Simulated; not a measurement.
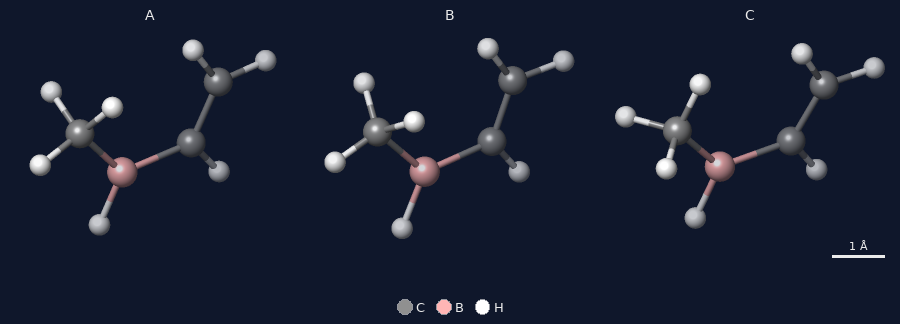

3 geometries from one relaxation of C3H7B, in shuffled order. A ball-and-stick model, seen from a free direction.

The run was meant to prepare an end point of a later path (torsion) calculation, from a guessed geometry; whether the relaxed structure still is that end point isn't judged here.

Level of theory: RKS B3LYP-D4/def2-SVP. Settings: no spin polarisation; force threshold 0.015 eV/Å; at most 40 steps.

**Put them in the order of the run, from the start to the converged end.**

B, A, C. They are steps 0, 5, 17, at +9.86 kcal/mol, +0.84 kcal/mol relative to the last. The energy falls by 9.86 kcal/mol in 15 accepted moves (17 points after the start). Largest force component: 3.6 eV/Å at the start, 0.011 eV/Å at the end. The line search rejected the trial steps at points 7, 8 of the run, counted from 0. An H atom moves most after the best rigid fit: 0.99 Å. By element the largest moves are H 0.99 Å, C 0.27 Å, B 0.15 Å. Near-neighbour distances that change, for instance: B–C 1.647 → 1.568 Å, C–H 1.045 → 1.106 Å, C–C 1.294 → 1.347 Å, C–H 1.069 → 1.098 Å. Bond angles that change, for instance: B–C–H 104.6° → 116.8°, H–C–H 114.3° → 104.5°, B–C–H 103.5° → 108.9°. Among other motions, groups turn about B–C by about 60°. The run took of the order of 120 core-seconds on a shared host.
